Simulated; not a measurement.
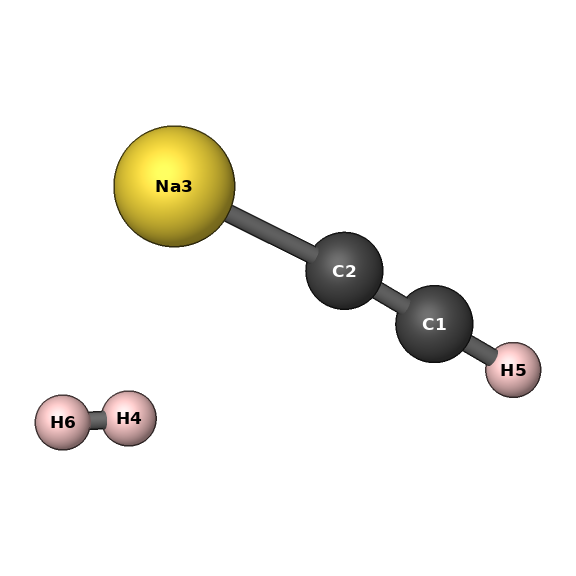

The questions are on Mulliken charges. Computed geometry: PBE0-D4/def2-TZVP optimisation. No frequency run is at hand to confirm it as a minimum. Method: RKS PBE0-D4/def2-TZVP.

Question: Which atom carries the highest charge (most positive or least negative)?

Answer: Na3 (0.81 e).

Question: And the lowest?

Answer: C1 (−0.68 e).

Give the Mulliken charges atom by atom.

```
atom  value (e)
  C1      −0.68
  C2      −0.31
 Na3       0.81
  H4       0.08
  H5       0.14
  H6      −0.04
```

Mulliken values depend strongly on the basis set and can even reverse the polarity of a bond.

The PBE0-D4/def2-TZVP run behind this (6 atoms in its input) took 12 s of wall time on 2 threads of Arm Neoverse V2. The host was shared, so the time is rough. The program was a development build.
